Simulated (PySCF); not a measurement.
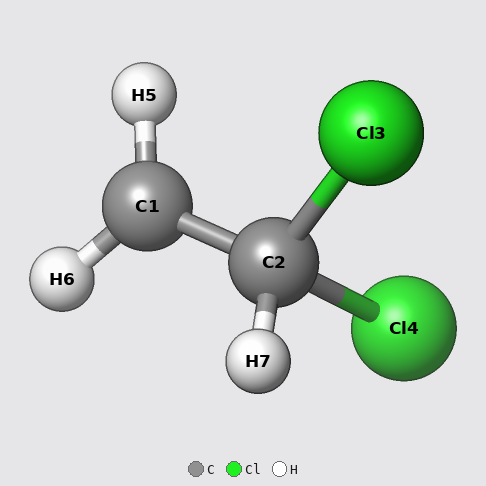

State: neutral, doublet. The computed structure is the end point of a GFN2-xTB optimisation. No frequency run is at hand to confirm it as a minimum. Method: UKS B3LYP, pcH-1 on C Cl H, non-relativistic (PySCF 2.14.0).

Give the isotropic hyperfine couplings (Fermi-contact term alone) of C1, C2, Cl3, Cl4, H5, H6, H7.

| atom | isotope | a_iso (MHz) |
| --- | --- | --- |
| C1 | 13C | 83.1 |
| C2 | 13C | −23.1 |
| Cl3 | 35Cl | 4.0 |
| Cl4 | 35Cl | 39.9 |
| H5 | 1H | −58.0 |
| H6 | 1H | −57.8 |
| H7 | 1H | 26.3 |

Cost: the PySCF run behind this (7 atoms in its input) took 16 s (wall time) on one thread (processor not recorded).
